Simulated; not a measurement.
**ZnCu (Pm-3m): thermal expansion from first principles**

Wanted: α(T), C_P(T) and B(T) of ZnCu in the quasi-harmonic approximation.

Main program and level: unnamed code; DFT PBE, scalar-relativistic, plane waves, PAW.

## 1. The starting structure

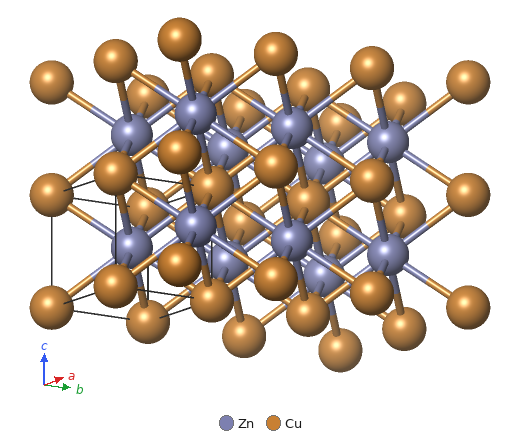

Start, viewed from a free direction; zinc blue, copper orange. 2×3×2 cells are drawn. Some periodic images of atoms are drawn too.

## 2. Probe on a coarse mesh

A cheap single point shows whether the cell is a metal or an insulator and how far it is from rest; that sets the k-mesh and the occupations of what follows.

The input, input.yaml:

```yaml
crystal:
  lattice:
    - [2.945, 0.0, 0.0]
    - [0.0, 2.945, 0.0]
    - [0.0, 0.0, 2.945]
  atoms:
    - { symbol: Zn, position: [0.5, 0.5, 0.5] }
    - { symbol: Cu, position: [0.0, 0.0, 0.0] }
kpoints:
  mp_grid: { grid: [6, 6, 6] }
hamiltonian:
  xc: pbe
scf:
  occupations: { method: gaussian, width: 0.1 }
output:
  forces: true
  stress: true
  eigenvalues: true
```

Run with:

```console
dft run input.yaml --threads 4 --pin off --max-ram 8192MiB --backend cpu --events-out ev --progress --plain --runs-dir out
```

Numbers of over 12 decimals in the logs are rounded to 6 here.

Log:

```text
Engine: dft, aarch64-unknown-linux-gnu
Pseudopotentials: kind: paw
Pseudopotential: Zn, paw, valence charge 12, recommended cutoff 420 eV (normal), Zn.paw
Pseudopotential: Cu, paw, valence charge 19, recommended cutoff 420 eV (normal), Cu.paw
Functional definition: PBE
  parameter kappa = 0.804
  parameter beta = 0.066725
  exchange = pbe_x(kappa = kappa, mu = beta*pi^2/3)
  correlation = pbe_c(beta = beta)
Crystal: 2 atoms, lattice volume = 25.542 Å³
Basis set: ecut = 420 eV, 485 PW (Γ), exchange–correlation on 40×40×40 points (8 copies of the dense FFT grid, shifted against one another)
Bands: 20, of which v1, the nominal top of the filled ones, is band 16 counted from 1 (15 counted from 0)
Symmetry: 48 space group operations
Space group: Pm-3m (ITA 221), of the structure as read, at distance tolerance 2.9e-5 Å
k-points: 20 of 216
Non-local potential: Zn, projectors of the file, l = 0: 2, l = 1: 2, l = 2: 3, l = 3: 1
Non-local potential: Cu, projectors of the file, l = 0: 3, l = 1: 2, l = 2: 3, l = 3: 1
PAW form: soft (Blöchl's): semilocal exchange-correlation on the pseudo side does not see the compensation charge
PAW one-centre angular grid: Zn, 590 points (default); XC on 64 Gauss nodes
PAW one-centre angular grid: Cu, 590 points (default); XC on 64 Gauss nodes
Initial density: superposition of atomic densities (neutral atoms: chi_scale 0, normalization atom), corrected by the library's trained network
Initial wavefunctions: pseudopotential atomic-orbital guess
Functional: x = pbe(κ = 0.804, μ = 0.219515), c = pbe(β = 0.066725)
SCF iter   1: F=—  HF=-9944.300744 eV  |F-HF|=—  |Δ(HF+E_count)|=         —  Δρ=9.02e-4  dr2=6.33e-5  ethr=1.77e-3  ⟨swp⟩=5.5  Hψ=1727  notcnv=0
preconditioner: auto → none  [metal: Δε(μ)=0.068 eV  Ē_g=12.767 eV  σ=0.100 eV  W_gap=0.36  n_scr=6 (ndim 8)  ℏωp=35.2 eV  f_vac=0.000  D(μ)=1.43/eV (n_scr^D=18)  sad-step TF]
SCF iter   2: F=—  HF=-9944.301232 eV  |F-HF|=—  |Δ(HF+E_count)|=   4.89e-4  Δρ=6.36e-4  dr2=4.34e-5  ethr=2.04e-7  ⟨swp⟩=3.0  Hψ=1046  notcnv=0
SCF iter   3: F=—  HF=-9944.301265 eV  |F-HF|=—  |Δ(HF+E_count)|=   3.26e-5  Δρ=1.97e-4  dr2=8.14e-6  ethr=1.40e-7  ⟨swp⟩=2.0  Hψ=590  notcnv=0
SCF iter   4: F=—  HF=-9944.301263 eV  |F-HF|=—  |Δ(HF+E_count)|=   1.82e-6  Δρ=4.77e-5  dr2=8.65e-7  ethr=2.63e-8  ⟨swp⟩=2.0  Hψ=521  notcnv=0
SCF iter   5: F=—  HF=-9944.301263 eV  |F-HF|=—  |Δ(HF+E_count)|=   2.51e-7  Δρ=2.69e-5  dr2=1.40e-7  ethr=2.79e-9  ⟨swp⟩=2.1  Hψ=591  notcnv=0
SCF iter   6: F=-9944.301263 eV  HF=-9944.301263 eV  |F-HF|=2.26e-9  |Δ(HF+E_count)|=   3.31e-8  Δρ=3.74e-6  dr2=1.19e-9  ethr=3.23e-10  ⟨swp⟩=5.4  Hψ=1567  notcnv=0
SCF 1 converged in 6 iterations: F = -9944.301263 eV  dr2 = 1.19e-9
  greatest PAW one-centre occupation: 1.000 electrons in one spin orbital (limit 2), on the Cu atom at site 1 (counted from 0), in its partial waves of l = 0
SCF converged after 6 iterations
Free energy (F): -9944.301263 eV
Harris-Foulkes:  -9944.301263 eV  (|F-HF|=2.26e-9)
Internal energy: -9944.294100 eV  (E = F + TS)
E sigma→0 (E₀):  -9944.297681 eV
Entropy (-TS):   -0.007163 eV (-3.581 meV/atom)
Fermi energy:    14.484796 eV
--- Per-component energies (eV) ---
  E_band       = -317.985479
  E_kinetic    = 431.690512
  E_local      = -5790.816643  (includes V_loc(G=0)·N_el)
  E_nonlocal   = 1000.908709
  E_hartree    = 2526.812107
  E_xc         = -227.801899
  E_vxc        = -168.938192  (∫ρ·V_xc dr)
  E_paw        = -3488.139153  (= ΣΔE_a)
  E_vpaw       = -844.453247  (= ΣTr[D̂ρ^β])
  E_aug_tail   = -0.000024  (compensation charges beyond the density's cutoff)
  E_ewald      = -4396.947710
  E_smearing   = -0.007163  (= −TS)
  E_closure    = 0.000000  (closes the sum)
  Σ components = -9944.301263   (vs F -9944.301263, Δ=0.00e0)
--- Forces (eV/Å), atoms counted from 1 ---
  atom   1  Zn     0.00000000    -0.00000000    -0.00000000
  atom   2  Cu    -0.00000000     0.00000000    -0.00000000
  max |Σ_I F_I| component: 3.68e-30 eV/Å
--- Stress (GPa, compression-positive) ---
        2.889130      -0.000000       0.000000
        0.000000       2.889130       0.000000
        0.000000       0.000000       2.889130
  P = ⅓ Tr σ = 2.8891 GPa (28.891 kbar)
--- Band table (eV; the first three rows and the last of 20) ---
  k-point 0: bands = [... 12 lower, 11.7901, 11.7901, 11.7901, 20.6973, 20.6973, 20.6973, 25.7433, 25.7433]
  k-point 1: bands = [... 12 lower, 11.6352, 11.6352, 11.7709, 17.4981, 21.4475, 21.4475, 26.0073, 26.5455]
  k-point 2: bands = [... 12 lower, 11.3583, 11.3583, 11.7319, 13.7616, 23.4842, 23.4842, 26.8324, 27.3668]
  k-point 19: bands = [... 12 lower, 12.0446, 12.0446, 18.3650, 18.8238, 18.8238, 18.8238, 19.0356, 19.0356]
```

Wall time 0.31 s (4 threads of Arm Neoverse V2, shared host); peak memory 0.35 GiB.

This step gave:

| Item | Value |
| --- | --- |
| pressure | 2.889 GPa |
| volume per atom | 12.77 Å³ |
| gap on the k-mesh | 0 eV |

The start is under 2.9 GPa at this level and looks like a metal on this mesh.

## 3. Relaxation

Phonons are second derivatives about a minimum, so cell and atoms are relaxed first, inside the symmetry of the start.

input.yaml, the sections that differ from step 2:

```yaml
kpoints:
  mp_grid: { grid: [14, 14, 14] }
output:
  forces: true
  stress: true
  eigenvalues: true
  write_density: true
  write_potential: true
  elf: true
  volumetric_format: npy
relax:
  adjacent_minimum: "off"
  f_tol: 0.005
  max_steps: 80
  cell: { stress_tol: 0.05 }
# crystal, hamiltonian, scf: as in step 2
```

Log:

```text
[...]
Crystal: 2 atoms, lattice volume = 25.542 Å³
Basis set: ecut = 420 eV, 485 PW (Γ), exchange–correlation on 40×40×40 points (8 copies of the dense FFT grid, shifted against one another)
Bands: 20, of which v1, the nominal top of the filled ones, is band 16 counted from 1 (15 counted from 0)
Symmetry: 48 space group operations
[...]
k-points: 120 of 2744
[...]
SCF iter   1: F=—  HF=-9944.385425 eV  |F-HF|=—  |Δ(HF+E_count)|=         —  Δρ=2.13e-3  dr2=6.85e-4  ethr=1.77e-3  ⟨swp⟩=5.2  Hψ=10192  notcnv=0
[...]
SCF iter   6: F=-9944.386001 eV  HF=-9944.386001 eV  |F-HF|=2.43e-8  |Δ(HF+E_count)|=   9.41e-8  Δρ=9.60e-6  dr2=3.42e-8  ethr=3.23e-10  ⟨swp⟩=9.5  Hψ=16832  notcnv=0
SCF 1 converged in 6 iterations: F = -9944.386001 eV  dr2 = 3.42e-8
[...]
relax step   1: F+E_penalty+E_count = -9944.38600082 eV  Δ(F+E_penalty+E_count) = +0.000e0 eV  max|allowed force component| = 3.317e-29 eV/Å  Δτ_max = 0.0000 Å  P = +2.252 GPa  Ω = 25.542 Å³  (6 SCF iters, dr2 threshold 1.00e-7 eV, accepted)
Crystal: 2 atoms, lattice volume = 25.821 Å³
[...]
iter 1 solved again at ethr=7.25e-6 eV; its pass at ethr=3.10e-3 eV (dr2=2.25e-3 eV) is discarded
[...]
SCF iter   6: F=-9944.388504 eV  HF=-9944.388504 eV  |F-HF|=1.96e-9  |Δ(HF+E_count)|=   1.61e-8  Δρ=3.22e-6  dr2=1.56e-9  ethr=1.25e-10  ⟨swp⟩=5.4  Hψ=13824  notcnv=0
SCF 2 converged in 6 iterations: F = -9944.388504 eV  dr2 = 1.56e-9
relax step   2: F+E_penalty+E_count = -9944.38850402 eV  Δ(F+E_penalty+E_count) = -2.503e-3 eV  max|allowed force component| = 1.578e-30 eV/Å  Δτ_max = 0.0000 Å  P = +0.921 GPa  Ω = 25.821 Å³  energy of the carried Pulay correction = -2.493e-4 eV  (6 SCF iters, dr2 threshold 2.00e-7 eV, accepted)
Crystal: 2 atoms, lattice volume = 26.018 Å³
[...]
SCF iter   6: F=-9944.388912 eV  HF=-9944.388912 eV  |F-HF|=1.18e-9  |Δ(HF+E_count)|=  7.28e-12  Δρ=2.20e-6  dr2=6.55e-10  ethr=1.12e-11  ⟨swp⟩=5.0  Hψ=13090  notcnv=0
SCF 3 converged in 6 iterations: F = -9944.388912 eV  dr2 = 6.55e-10
relax step   3: F+E_penalty+E_count = -9944.38891186 eV  Δ(F+E_penalty+E_count) = -4.078e-4 eV  max|allowed force component| = 1.890e-30 eV/Å  Δτ_max = 0.0000 Å  P = +0.033 GPa  Ω = 26.018 Å³  energy of the carried Pulay correction = -4.235e-4 eV  (6 SCF iters, dr2 threshold 2.00e-7 eV, accepted)
[...]
SCF iter   6: F=-9944.389303 eV  HF=-9944.389303 eV  |F-HF|=0.00e0  |Δ(HF+E_count)|=  1.67e-10  Δρ=4.46e-8  dr2=2.16e-13  ethr=1.00e-12  ⟨swp⟩=5.4  Hψ=10418  notcnv=0
SCF 4 converged in 6 iterations: F = -9944.389303 eV  dr2 = 2.16e-13
relax step   4: F+E_penalty+E_count = -9944.38930328 eV  Δ(F+E_penalty+E_count) = -3.914e-4 eV  max|allowed force component| = 2.761e-30 eV/Å  Δτ_max = 0.0000 Å  P = +0.021 GPa  Ω = 26.018 Å³  stress off target by 2.06e-2 GPa  SCF on the basis re-selected at this cell (its energy is not comparable with the rows above)  (6 SCF iters)
basis re-selected at this cell: Δ(F+E_penalty+E_count) = -3.914e-4 eV, ΔP = -0.013 GPa vs the last step (what re-selecting the basis moved, of the pressure what is left beyond the Pulay correction that the steps carried, after the strain that the cell walked since its last selection, with what the two solves' SCF thresholds leave and, on support functions, any second-order correction that the steps lacked; it is no m [...]
SCF converged after 6 iterations
Free energy (F): -9944.389303 eV
[...]
Internal energy: -9944.387705 eV  (E = F + TS)
E sigma→0 (E₀):  -9944.388504 eV
Entropy (-TS):   -0.001599 eV (-0.799 meV/atom)
Fermi energy:    14.186603 eV
[...]
--- Stress (GPa, compression-positive) ---
        0.020578       0.000000      -0.000000
        0.000000       0.020578      -0.000000
       -0.000000      -0.000000       0.020578
  P = ⅓ Tr σ = 0.0206 GPa (0.206 kbar)
--- Band table (eV; the first three rows and the last of 120) ---
  k-point 0: bands = [... 12 lower, 11.5045, 11.5045, 11.5045, 20.2935, 20.2935, 20.2935, 25.2926, 25.2926]
  k-point 1: bands = [... 12 lower, 11.4739, 11.4739, 11.5010, 19.4189, 20.4323, 20.4323, 25.3405, 25.6984]
  k-point 2: bands = [... 12 lower, 11.3908, 11.3908, 11.4912, 17.7195, 20.8390, 20.8390, 25.4855, 25.9290]
  k-point 119: bands = [... 12 lower, 11.7580, 11.7580, 17.8881, 18.4435, 18.4435, 18.4435, 18.6429, 18.6429]
--- Relaxed structure (3 steps of the walk, 3 accepted, 1 SCFs on fresh bases) ---
  F+E_penalty+E_count = -9944.38930328 eV   max|allowed force component| = 2.761e-30 eV/Å   (the final SCF, on the basis selected at the relaxed cell)
  cell:  # Å, volume = 26.0181 Å³
    - [2.963183, 0, 0]
    - [0, 2.963183, 0.0]
    - [0, 0.0, 2.963183]
  atoms:
    - { symbol: Zn, position: [0.5, 0.5, 0.5] }
    - { symbol: Cu, position: [0, 0, 0] }
```

It took 3.3 s on 4 threads; peak memory 0.45 GiB.

Step by step:

```
step  energy less that of the first step (eV)  largest force component (eV/Å)  pressure (GPa)  volume (Å³)
   1                                   0.0000                          0.0000            2.25        25.54
   2                                  -0.0025                          0.0000            0.92        25.82
   3                                  -0.0029                          0.0000            0.03        26.02
  4*                                  -0.0033                          0.0000            0.02        26.02
```

Relaxation steps marked * repeat the geometry before them on a plane-wave basis chosen anew for their cell, so energy and pressure can jump there.

Forces are held to the 48 operations that the run works with; a distortion that breaks them can't arise in this run.

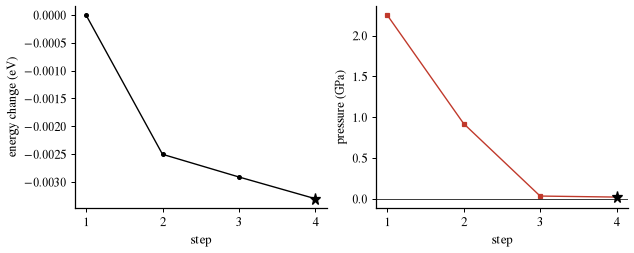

Energy and pressure along the relaxation. Stars mark steps on a basis chosen anew.

| conventional cell, symmetrised | before | after | change |
| --- | --- | --- | --- |
| a (Å) | 2.945 | 2.963 | +0.6 % |
| b (Å) | 2.945 | 2.963 | +0.6 % |
| c (Å) | 2.945 | 2.963 | +0.6 % |
| volume (Å³/atom) | 12.77 | 13.01 | +1.9 % |

Final coordinates:

```
Zn Cu
1.0
     2.96318    0.00000    0.00000
     0.00000    2.96318    0.00000
     0.00000    0.00000    2.96318
Zn Cu
1 1
Direct
  0.50000 0.50000 0.50000
  0.00000 0.00000 0.00000
```

Numbers from this step:

| Item | Value |
| --- | --- |
| pressure | 0.02058 GPa |
| volume per atom | 13.01 Å³ |

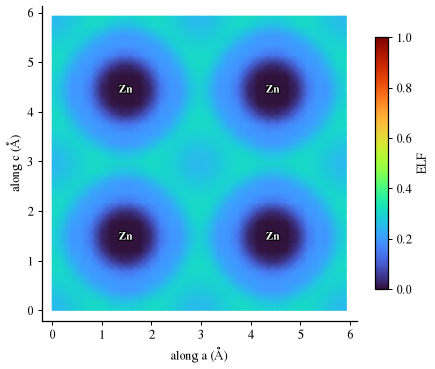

ELF in the ac plane at fractional y = 0.500, with atoms of Zn within 0.2 Å of it. It is the smooth field of the valence electrons, not physical close to the nuclei.

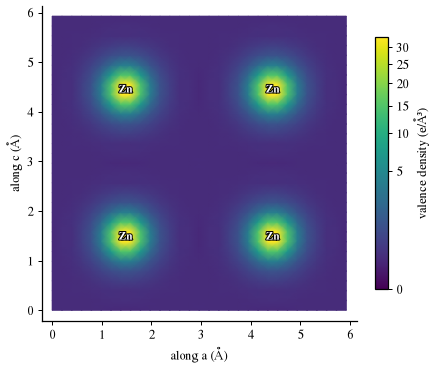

Valence density in the ac plane at fractional y = 0.500, with atoms of Zn within 0.2 Å of it. It is the smooth field of the valence electrons, not physical close to the nuclei. The colour scale is stretched toward low values.

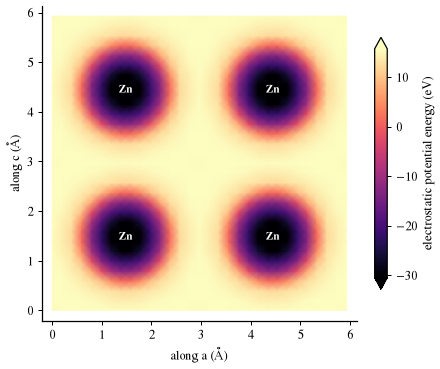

Electrostatic potential energy in the ac plane at fractional y = 0.500, with atoms of Zn within 0.2 Å of it. With pseudopotentials it is smooth inside the atoms' cores, unlike the true potential.

The relaxation ends with a pressure of 0.02 GPa.

## 4. Tight relaxation

The relaxation is repeated with tighter thresholds on force and stress, since phonons are sensitive to what is left; a change of mesh or smearing in the input moves the cell too.

The input, input.yaml:

```yaml
crystal:
  lattice:
    - [2.9631825745, 0.0, 0.0]
    - [0.0, 2.9631825745, 0.0]
    - [0.0, 0.0, 2.9631825745]
  atoms:
    - { symbol: Zn, position: [0.5, 0.5, 0.5] }
    - { symbol: Cu, position: [0.0, 0.0, 0.0] }
kpoints:
  mp_grid: { grid: [16, 16, 16] }
hamiltonian:
  xc: pbe
scf:
  occupations: { method: methfessel_paxton, width: 0.2 }
output:
  forces: true
  stress: true
  eigenvalues: true
relax:
  adjacent_minimum: "off"
  f_tol: 0.001
  max_steps: 60
  cell: { stress_tol: 0.01 }
```

Log:

```text
[...]
Crystal: 2 atoms, lattice volume = 26.018 Å³
Basis set: ecut = 420 eV, 485 PW (Γ), exchange–correlation on 40×40×40 points (8 copies of the dense FFT grid, shifted against one another)
Bands: 20, of which v1, the nominal top of the filled ones, is band 16 counted from 1 (15 counted from 0)
Symmetry: 48 space group operations
[...]
k-points: 165 of 4096
[...]
k-point 164: bands = [... 12 lower, 11.7465, 11.7465, 17.8749, 18.4324, 18.4324, 18.4324, 18.6311, 18.6311]
--- Relaxed structure (3 steps of the walk, 3 accepted, 1 SCFs on fresh bases) ---
[...]
cell:  # Å, volume = 26.0321 Å³
    - [2.963713, 0, 0.0]
    - [0, 2.963713, 0]
    - [0.0, 0, 2.963713]
  atoms:
    - { symbol: Zn, position: [0.5, 0.5, 0.5] }
    - { symbol: Cu, position: [0, 0, 0] }
[key lines of the parts left out:]
SCF converged after 5 iterations
Free energy (F): -9944.384003 eV
Fermi energy:    14.150808 eV
P = ⅓ Tr σ = -0.0013 GPa (-0.013 kbar)
```

Run time: 3.8 s. Hardware: 4 threads; peak memory 0.47 GiB.

Little changed from the start: no atom moved by 0.005 Å and no cell edge by 0.1 %.

This step gave:

| Property | Result |
| --- | --- |
| pressure | -0.001282 GPa |
| volume per atom | 13.02 Å³ |

The residual pressure is -0.0013 GPa, small enough for phonons.

(Part 1 of 2 ends here.)

[Logs are printed without paths, hosts, clocks, repeated set-up lines and the standing remarks that a program may print on its own settings, such as how far it seeks lower states.]

[Hosts, paths, dates, database ids (printed as entryN), source tags and the programs' standing remarks are cut or masked in the printed files.]

[A step with changed settings may run another functional than the one named; its input shows which.]
